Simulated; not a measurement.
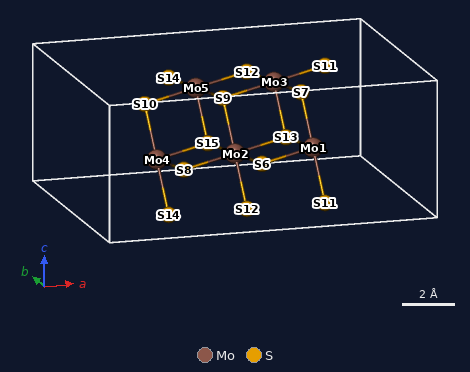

The starting structure (ball-and-stick view of the cell of the calculation, with the vacuum cut short, seen slightly off an axis; atoms are numbered from 1 in the order of the input). An atom can appear more than once, as a periodic image.

Geometry relaxation of MoS₂ (part 1 of 3)

- system: MoS₂ (15 atoms in the cell)
- method: DFT PBE, scalar-relativistic, plane waves, PAW, no spin polarisation

It belongs to a series of runs on one base structure; here: armchair ribbon, 5 formula units a period. Figures and captions count atoms from 1; the log counts them from 0 in places.

### Input
```yaml
crystal:
  lattice:
    - [15.4, 0.0, 0.0]
    - [0.0, 12.5, 0.0]
    - [0.0, 0.0, 5.5305991796]
  atoms:
    - { symbol: Mo, position: [0.7073436964, 0.5, 0.3333333333] }
    - { symbol: Mo, position: [0.5, 0.5, 0.3333333333] }
    - { symbol: Mo, position: [0.6036718482, 0.5, 0.8333333333] }
    - { symbol: Mo, position: [0.2926563036, 0.5, 0.3333333333] }
    - { symbol: Mo, position: [0.3963281518, 0.5, 0.8333333333] }
    - { symbol: S, position: [0.6036718482, 0.6266793047, 0.1666666667] }
    - { symbol: S, position: [0.7073436964, 0.6266793047, 0.6666666667] }
    - { symbol: S, position: [0.3963281518, 0.6266793047, 0.1666666667] }
    - { symbol: S, position: [0.5, 0.6266793047, 0.6666666667] }
    - { symbol: S, position: [0.2926563036, 0.6266793047, 0.6666666667] }
    - { symbol: S, position: [0.7073436964, 0.3733206953, 0.0] }
    - { symbol: S, position: [0.5, 0.3733206953, 0.0] }
    - { symbol: S, position: [0.6036718482, 0.3733206953, 0.5] }
    - { symbol: S, position: [0.2926563036, 0.3733206953, 1.0] }
    - { symbol: S, position: [0.3963281518, 0.3733206953, 0.5] }
basis:
  ecutwfc: 420
kpoints:
  mp_grid: { grid: [1, 1, 10] }
hamiltonian:
  xc: pbe
scf:
  occupations: { method: gaussian, width: 0.05 }
output:
  forces: true
  stress: true
  eigenvalues: true
  populations: true
  write_density: true
  write_potential: true
  elf: true
  volumetric_format: npy
relax:
  adjacent_minimum: "off"
  f_tol: 0.02
  max_steps: 45
  cell: { fix: [a, b, alpha, beta, gamma], stress_tol: 0.03 }
```

Run on 4 threads of Intel Xeon @ 2.50GHz (Skylake/Cascade Lake), 32 GiB of memory available, shared host.

Launch command:
```bash
dft run input.yaml --threads 4 --pin off --max-ram 11264MiB --backend cpu --events-out ev --progress --plain --runs-dir out
```

### The program's output
```
Engine: dft, x86_64-unknown-linux-gnu
Pseudopotentials: kind: paw
Pseudopotential: Mo, paw, valence charge 14, recommended cutoff 420 eV (normal), Mo.paw
Pseudopotential: S, paw, valence charge 6, recommended cutoff 420 eV (normal), S.paw
Functional definition: PBE
  parameter kappa = 0.804
  parameter beta = 0.06672455060314922
  exchange = pbe_x(kappa = kappa, mu = beta*pi^2/3)
  correlation = pbe_c(beta = beta)
Crystal: 15 atoms, lattice volume = 1064.640 Å³
Basis set: ecut = 420 eV, 20805 PW (Γ), exchange–correlation on 216×180×80 points (8 copies of the dense FFT grid, shifted against one another)
Bands: 80, of which v1, the nominal top of the filled ones, is band 65 counted from 1 (64 counted from 0)
Symmetry: 4 space group operations
Space group: P2/m (ITA 10), of the structure as read, at distance tolerance 1.0e-4 Å
k-points: 6 of 10
Non-local potential: Mo, projectors of the file, l = 0: 3, l = 1: 2, l = 2: 2, l = 3: 1
Non-local potential: S, projectors of the file, l = 0: 2, l = 1: 2, l = 2: 2
PAW form: soft (Blöchl's): semilocal exchange-correlation on the pseudo side does not see the compensation charge
PAW one-centre angular grid: Mo, 590 points (default); XC on 64 Gauss nodes
PAW one-centre angular grid: S, 110 points (default); XC on 64 Gauss nodes
Initial density: superposition of atomic densities (neutral atoms: chi_scale 0, normalization atom), corrected by the library's trained network
Initial wavefunctions: pseudopotential atomic-orbital guess
Functional: x = pbe(κ = 0.804, μ = 0.2195149727645171), c = pbe(β = 0.06672455060314922)
SCF iter   1: F=—  HF=-33804.478541 eV  |F-HF|=—  |Δ(HF+E_count)|=         —  Δρ=6.20e-3  dr2=1.14e0  ethr=1.77e-3  ⟨swp⟩=8.5  Hψ=2202  notcnv=0
preconditioner: auto → LDOS  [metal: Δε(μ)=0.035 eV  Ē_g=6.479 eV  σ=0.050 eV  W_gap=0.37  n_scr=120 (ndim 8)  ℏωp=10.8 eV  f_vac=0.657  D(μ)=12.50/eV (n_scr^D=52)  β→1.0]
SCF iter   2: F=—  HF=-33804.511155 eV  |F-HF|=—  |Δ(HF+E_count)|=   3.26e-2  Δρ=7.97e-3  dr2=1.67e0  ethr=8.75e-4  ⟨swp⟩=2.8  Hψ=809  notcnv=0  defer=41
SCF iter   3: F=—  HF=-33804.363275 eV  |F-HF|=—  |Δ(HF+E_count)|=   1.48e-1  Δρ=1.30e-3  dr2=4.95e-2  ethr=8.75e-4  ⟨swp⟩=2.0  Hψ=674  notcnv=0  defer=41
SCF iter   4: F=—  HF=-33804.360032 eV  |F-HF|=—  |Δ(HF+E_count)|=   3.24e-3  Δρ=7.26e-4  dr2=1.24e-2  ethr=3.81e-5  ⟨swp⟩=2.5  Hψ=688  notcnv=0  defer=41
SCF iter   5: F=—  HF=-33804.358858 eV  |F-HF|=—  |Δ(HF+E_count)|=   1.17e-3  Δρ=3.51e-4  dr2=2.54e-3  ethr=9.52e-6  ⟨swp⟩=2.0  Hψ=636  notcnv=0  defer=41
SCF iter   6: F=—  HF=-33804.358757 eV  |F-HF|=—  |Δ(HF+E_count)|=   1.02e-4  Δρ=1.24e-4  dr2=2.92e-4  ethr=1.96e-6  ⟨swp⟩=2.2  Hψ=601  notcnv=0  defer=41
SCF iter   7: F=—  HF=-33804.358786 eV  |F-HF|=—  |Δ(HF+E_count)|=   2.97e-5  Δρ=5.56e-5  dr2=7.85e-5  ethr=2.24e-7  ⟨swp⟩=2.5  Hψ=701  notcnv=0  defer=41
SCF iter   8: F=—  HF=-33804.358958 eV  |F-HF|=—  |Δ(HF+E_count)|=   1.72e-4  Δρ=1.35e-5  dr2=3.22e-6  ethr=6.04e-8  ⟨swp⟩=1.5  Hψ=573  notcnv=0  defer=41
SCF iter   9: F=—  HF=-33804.358960 eV  |F-HF|=—  |Δ(HF+E_count)|=   2.05e-6  Δρ=8.95e-6  dr2=2.19e-6  ethr=2.48e-9  ⟨swp⟩=2.0  Hψ=655  notcnv=0  defer=41
SCF iter  10: F=—  HF=-33804.358961 eV  |F-HF|=—  |Δ(HF+E_count)|=   4.19e-7  Δρ=3.07e-6  dr2=1.62e-7  ethr=1.68e-9  ⟨swp⟩=1.8  Hψ=454  notcnv=0  defer=41
SCF iter  11: F=-33804.358961 eV  HF=-33804.358961 eV  |F-HF|=1.22e-8  |Δ(HF+E_count)|=   2.52e-7  Δρ=1.45e-6  dr2=4.53e-8  ethr=7.69e-11  ⟨swp⟩=18.3  Hψ=3866  notcnv=0
SCF 1 converged in 11 iterations: F = -33804.358961 eV  dr2 = 4.53e-8
  greatest PAW one-centre occupation: 0.998 electrons in one spin orbital (limit 2), on the Mo atom at site 1 (counted from 0), in its partial waves of l = 0
relax step   1: F+E_penalty+E_count = -33804.35896076 eV  Δ(F+E_penalty+E_count) = +0.000e0 eV  max|allowed force component| = 4.981e0 eV/Å  Δτ_max = 0.0000 Å  P = -1.507 GPa  Ω = 1064.640 Å³  fix = [a, b, alpha, beta, gamma]  reactions: a -1.469, b -1.659 GPa; alpha +0.358 GPa/rad  (11 SCF iters, dr2 threshold 1.00e-7 eV, accepted)
Crystal: 15 atoms, lattice volume = 1061.297 Å³
Basis set: ecut = 420 eV, 20749 PW (Γ), exchange–correlation on 216×180×80 points (8 copies of the dense FFT grid, shifted against one another)
Initial density: handed on by an earlier stage of this run
Initial wavefunctions: those handed on with the density
iter 1 solved again at ethr=4.36e-4 eV; its pass at ethr=3.10e-3 eV (dr2=5.67e-1 eV) is discarded
SCF iter   1: F=—  HF=-33806.458920 eV  |F-HF|=—  |Δ(HF+E_count)|=         —  Δρ=7.58e-3  dr2=4.98e-1  ethr=4.36e-4  ⟨swp⟩=1.7  Hψ=2251  notcnv=0
preconditioner: auto → LDOS  [metal: Δε(μ)=0.014 eV  Ē_g=6.762 eV  σ=0.050 eV  W_gap=0.16  n_scr=120 (ndim 8)  ℏωp=10.8 eV  f_vac=0.665  D(μ)=11.65/eV (n_scr^D=52)  β→1.0]
SCF iter   2: F=—  HF=-33806.465194 eV  |F-HF|=—  |Δ(HF+E_count)|=   6.27e-3  Δρ=6.36e-3  dr2=8.14e-1  ethr=3.83e-4  ⟨swp⟩=3.0  Hψ=994  notcnv=0
SCF iter   3: F=—  HF=-33806.394401 eV  |F-HF|=—  |Δ(HF+E_count)|=   7.08e-2  Δρ=9.45e-4  dr2=9.80e-3  ethr=3.83e-4  ⟨swp⟩=2.7  Hψ=842  notcnv=0
SCF iter   4: F=—  HF=-33806.395571 eV  |F-HF|=—  |Δ(HF+E_count)|=   1.17e-3  Δρ=4.15e-4  dr2=4.92e-3  ethr=7.54e-6  ⟨swp⟩=2.0  Hψ=784  notcnv=0
SCF iter   5: F=—  HF=-33806.395516 eV  |F-HF|=—  |Δ(HF+E_count)|=   5.44e-5  Δρ=2.64e-4  dr2=1.77e-3  ethr=3.78e-6  ⟨swp⟩=1.0  Hψ=480  notcnv=0
SCF iter   6: F=—  HF=-33806.395454 eV  |F-HF|=—  |Δ(HF+E_count)|=   6.28e-5  Δρ=1.07e-4  dr2=3.32e-4  ethr=1.36e-6  ⟨swp⟩=1.0  Hψ=480  notcnv=0
SCF iter   7: F=—  HF=-33806.395816 eV  |F-HF|=—  |Δ(HF+E_count)|=   3.63e-4  Δρ=3.98e-5  dr2=4.60e-5  ethr=2.55e-7  ⟨swp⟩=1.7  Hψ=484  notcnv=0
SCF iter   8: F=—  HF=-33806.395817 eV  |F-HF|=—  |Δ(HF+E_count)|=   6.72e-7  Δρ=1.45e-5  dr2=2.85e-6  ethr=3.54e-8  ⟨swp⟩=2.7  Hψ=653  notcnv=0
SCF iter   9: F=-33806.395817 eV  HF=-33806.395818 eV  |F-HF|=5.95e-7  |Δ(HF+E_count)|=   9.93e-7  Δρ=6.12e-6  dr2=9.69e-7  ethr=1.15e-9  ⟨swp⟩=13.5  Hψ=4228  notcnv=0
SCF 2 converged in 9 iterations: F = -33806.395817 eV  dr2 = 9.69e-7
  greatest PAW one-centre occupation: 0.998 electrons in one spin orbital (limit 2), on the Mo atom at site 3 (counted from 0), in its partial waves of l = 0
relax step   2: F+E_penalty+E_count = -33806.39581746 eV  Δ(F+E_penalty+E_count) = -2.037e0 eV  max|allowed force component| = 2.297e0 eV/Å  Δτ_max = 0.1947 Å  P = -0.611 GPa  Ω = 1061.297 Å³  energy of the carried Pulay correction = +8.851e-5 eV  fix = [a, b, alpha, beta, gamma]  reactions: a -0.111, b -0.892 GPa; alpha +0.302 GPa/rad  (9 SCF iters, dr2 threshold 1.50e-6 eV, accepted)
Crystal: 15 atoms, lattice volume = 1055.653 Å³
Basis set: ecut = 420 eV, 20605 PW (Γ), exchange–correlation on 216×180×80 points (8 copies of the dense FFT grid, shifted against one another)
iter 1 solved again at ethr=5.65e-4 eV; its pass at ethr=3.10e-3 eV (dr2=7.34e-1 eV) is discarded
SCF iter   1: F=—  HF=-33807.670675 eV  |F-HF|=—  |Δ(HF+E_count)|=         —  Δρ=9.51e-3  dr2=7.73e-1  ethr=5.65e-4  ⟨swp⟩=2.0  Hψ=2375  notcnv=0
preconditioner: auto → LDOS  [metal: Δε(μ)=0.022 eV  Ē_g=6.981 eV  σ=0.050 eV  W_gap=0.24  n_scr=120 (ndim 8)  ℏωp=10.8 eV  f_vac=0.666  D(μ)=6.55/eV (n_scr^D=16)  β→1.0]
SCF iter   2: F=—  HF=-33807.579388 eV  |F-HF|=—  |Δ(HF+E_count)|=   9.13e-2  Δρ=4.09e-3  dr2=2.46e-1  ethr=5.65e-4  ⟨swp⟩=3.0  Hψ=1000  notcnv=0
SCF iter   3: F=—  HF=-33807.531961 eV  |F-HF|=—  |Δ(HF+E_count)|=   4.74e-2  Δρ=1.64e-3  dr2=8.07e-2  ethr=1.89e-4  ⟨swp⟩=3.0  Hψ=954  notcnv=0
SCF iter   4: F=—  HF=-33807.524017 eV  |F-HF|=—  |Δ(HF+E_count)|=   7.94e-3  Δρ=7.02e-4  dr2=9.54e-3  ethr=6.21e-5  ⟨swp⟩=1.7  Hψ=586  notcnv=0
SCF iter   5: F=—  HF=-33807.523102 eV  |F-HF|=—  |Δ(HF+E_count)|=   9.16e-4  Δρ=3.76e-4  dr2=4.00e-3  ethr=7.34e-6  ⟨swp⟩=2.2  Hψ=759  notcnv=0
SCF iter   6: F=—  HF=-33807.522957 eV  |F-HF|=—  |Δ(HF+E_count)|=   1.44e-4  Δρ=1.24e-4  dr2=2.99e-4  ethr=3.08e-6  ⟨swp⟩=1.3  Hψ=522  notcnv=0
SCF iter   7: F=—  HF=-33807.523506 eV  |F-HF|=—  |Δ(HF+E_count)|=   5.48e-4  Δρ=4.11e-5  dr2=2.04e-5  ethr=2.30e-7  ⟨swp⟩=2.3  Hψ=657  notcnv=0
SCF iter   8: F=—  HF=-33807.523518 eV  |F-HF|=—  |Δ(HF+E_count)|=   1.23e-5  Δρ=1.93e-5  dr2=8.46e-6  ethr=1.57e-8  ⟨swp⟩=2.0  Hψ=662  notcnv=0
SCF iter   9: F=-33807.523519 eV  HF=-33807.523519 eV  |F-HF|=1.78e-8  |Δ(HF+E_count)|=   8.48e-7  Δρ=5.52e-6  dr2=4.52e-7  ethr=1.15e-9  ⟨swp⟩=12.7  Hψ=4311  notcnv=0
SCF 3 converged in 9 iterations: F = -33807.523519 eV  dr2 = 4.52e-7
relax step   3: F+E_penalty+E_count = -33807.52351870 eV  Δ(F+E_penalty+E_count) = -1.128e0 eV  max|allowed force component| = 1.374e0 eV/Å  Δτ_max = 0.1944 Å  P = +0.459 GPa  Ω = 1055.653 Å³  energy of the carried Pulay correction = +2.385e-4 eV  fix = [a, b, alpha, beta, gamma]  reactions: a +1.191, b +0.103 GPa; alpha +0.661 GPa/rad  (9 SCF iters, dr2 threshold 1.50e-6 eV, accepted)
Crystal: 15 atoms, lattice volume = 1059.555 Å³
Basis set: ecut = 420 eV, 20725 PW (Γ), exchange–correlation on 216×180×80 points (8 copies of the dense FFT grid, shifted against one another)
iter 1 solved again at ethr=7.38e-4 eV; its pass at ethr=3.10e-3 eV (dr2=9.60e-1 eV) is discarded
SCF iter   1: F=—  HF=-33808.039735 eV  |F-HF|=—  |Δ(HF+E_count)|=         —  Δρ=8.10e-3  dr2=1.04e0  ethr=7.38e-4  ⟨swp⟩=2.2  Hψ=2150  notcnv=0
eigensolver tolerance schedule calibrated: the retry pair's looser diagonalisation under-reported the residual by θ = 0.08 (0.12/decade); ethr = c·dr2/N_el runs at the constant in force after the calibration composes with the one it found (an armed cap, an earlier calibration), c = 6.8e-2
preconditioner: auto → LDOS  [metal: Δε(μ)=0.046 eV  Ē_g=6.929 eV  σ=0.050 eV  W_gap=0.45  n_scr=120 (ndim 8)  ℏωp=10.8 eV  f_vac=0.660  D(μ)=10.85/eV (n_scr^D=48)  β→1.0]
SCF iter   2: F=—  HF=-33807.976189 eV  |F-HF|=—  |Δ(HF+E_count)|=   6.35e-2  Δρ=4.31e-3  dr2=3.72e-1  ethr=5.43e-4  ⟨swp⟩=3.8  Hψ=956  notcnv=0
SCF iter   3: F=—  HF=-33807.928863 eV  |F-HF|=—  |Δ(HF+E_count)|=   4.73e-2  Δρ=1.76e-3  dr2=9.39e-2  ethr=1.95e-4  ⟨swp⟩=3.3  Hψ=981  notcnv=0  defer=8
SCF iter   4: F=—  HF=-33807.920342 eV  |F-HF|=—  |Δ(HF+E_count)|=   8.52e-3  Δρ=6.20e-4  dr2=1.07e-2  ethr=4.91e-5  ⟨swp⟩=2.0  Hψ=664  notcnv=0  defer=9
SCF iter   5: F=—  HF=-33807.919128 eV  |F-HF|=—  |Δ(HF+E_count)|=   1.21e-3  Δρ=2.18e-4  dr2=1.11e-3  ethr=5.60e-6  ⟨swp⟩=2.0  Hψ=653  notcnv=0  defer=9
SCF iter   6: F=—  HF=-33807.919809 eV  |F-HF|=—  |Δ(HF+E_count)|=   6.80e-4  Δρ=6.56e-5  dr2=9.00e-5  ethr=5.81e-7  ⟨swp⟩=2.0  Hψ=671  notcnv=0  defer=9
SCF iter   7: F=—  HF=-33807.919824 eV  |F-HF|=—  |Δ(HF+E_count)|=   1.53e-5  Δρ=1.44e-5  dr2=2.52e-6  ethr=4.71e-8  ⟨swp⟩=2.2  Hψ=651  notcnv=0  defer=9
SCF iter   8: F=-33807.919826 eV  HF=-33807.919826 eV  |F-HF|=1.48e-7  |Δ(HF+E_count)|=   2.08e-6  Δρ=5.14e-6  dr2=5.43e-7  ethr=7.85e-10  ⟨swp⟩=17.2  Hψ=4376  notcnv=0
SCF 4 converged in 8 iterations: F = -33807.919826 eV  dr2 = 5.43e-7
relax step   4: F+E_penalty+E_count = -33807.91982618 eV  Δ(F+E_penalty+E_count) = -3.963e-1 eV  max|allowed force component| = 2.788e-1 eV/Å  Δτ_max = 0.1955 Å  P = +0.019 GPa  Ω = 1059.555 Å³  energy of the carried Pulay correction = +1.347e-4 eV  fix = [a, b, alpha, beta, gamma]  reactions: a -0.030, b -0.121 GPa; alpha +0.109 GPa/rad  (8 SCF iters, dr2 threshold 1.50e-6 eV, accepted)
Crystal: 15 atoms, lattice volume = 1068.884 Å³
Basis set: ecut = 420 eV, 20913 PW (Γ), exchange–correlation on 216×180×80 points (8 copies of the dense FFT grid, shifted against one another)
iter 1 solved again at ethr=2.21e-5 eV; its pass at ethr=3.10e-3 eV (dr2=2.88e-2 eV) is discarded
SCF iter   1: F=—  HF=-33807.955192 eV  |F-HF|=—  |Δ(HF+E_count)|=         —  Δρ=1.76e-3  dr2=2.94e-2  ethr=2.21e-5  ⟨swp⟩=3.3  Hψ=2529  notcnv=0  defer=1
preconditioner: auto → LDOS  [insulator: Δε(μ)=0.067 eV  Ē_g=6.926 eV  σ=0.050 eV  W_gap=0.63  n_scr=120 (ndim 8)  ℏωp=10.8 eV  f_vac=0.663  D(μ)=8.95/eV (n_scr^D=28)  ε∞_Penn≈3.4  β→1.0]
SCF iter   2: F=—  HF=-33807.952340 eV  |F-HF|=—  |Δ(HF+E_count)|=   2.85e-3  Δρ=6.60e-4  dr2=6.42e-3  ethr=2.21e-5  ⟨swp⟩=2.0  Hψ=805  notcnv=0
SCF iter   3: F=—  HF=-33807.951361 eV  |F-HF|=—  |Δ(HF+E_count)|=   9.78e-4  Δρ=2.76e-4  dr2=1.65e-3  ethr=4.94e-6  ⟨swp⟩=2.2  Hψ=814  notcnv=0
SCF iter   4: F=—  HF=-33807.951095 eV  |F-HF|=—  |Δ(HF+E_count)|=   2.66e-4  Δρ=8.59e-5  dr2=1.31e-4  ethr=1.27e-6  ⟨swp⟩=2.3  Hψ=769  notcnv=0
SCF iter   5: F=—  HF=-33807.951470 eV  |F-HF|=—  |Δ(HF+E_count)|=   3.75e-4  Δρ=3.09e-5  dr2=2.35e-5  ethr=1.01e-7  ⟨swp⟩=2.5  Hψ=777  notcnv=0
SCF iter   6: F=—  HF=-33807.951471 eV  |F-HF|=—  |Δ(HF+E_count)|=   5.17e-7  Δρ=9.85e-6  dr2=1.51e-6  ethr=1.81e-8  ⟨swp⟩=2.3  Hψ=679  notcnv=0
SCF iter   7: F=-33807.951471 eV  HF=-33807.951471 eV  |F-HF|=1.82e-7  |Δ(HF+E_count)|=   9.43e-8  Δρ=3.78e-6  dr2=4.13e-7  ethr=1.15e-9  ⟨swp⟩=14.0  Hψ=4146  notcnv=0
SCF 5 converged in 7 iterations: F = -33807.951471 eV  dr2 = 4.13e-7
relax step   5: F+E_penalty+E_count = -33807.95147058 eV  Δ(F+E_penalty+E_count) = -3.164e-2 eV  max|allowed force component| = 1.286e-1 eV/Å  Δτ_max = 0.0498 Å  P = +0.019 GPa  Ω = 1068.884 Å³  energy of the carried Pulay correction = -1.119e-4 eV  fix = [a, b, alpha, beta, gamma]  reactions: a +0.002, b +0.023 GPa; alpha +0.006 GPa/rad  (7 SCF iters, dr2 threshold 1.50e-6 eV, accepted)
Crystal: 15 atoms, lattice volume = 1069.979 Å³
Basis set: ecut = 420 eV, 20929 PW (Γ), exchange–correlation on 216×180×80 points (8 copies of the dense FFT grid, shifted against one another)
iter 1 solved again at ethr=2.69e-6 eV; its pass at ethr=3.10e-3 eV (dr2=3.49e-3 eV) is discarded
```

Time and hardware: the PBE cell relaxation behind this (15 atoms in its input) needed 1.9 min of wall time on 4 threads of Intel Xeon Platinum 8259CL (Skylake/Cascade Lake). The machine was shared, and the program was a development build.
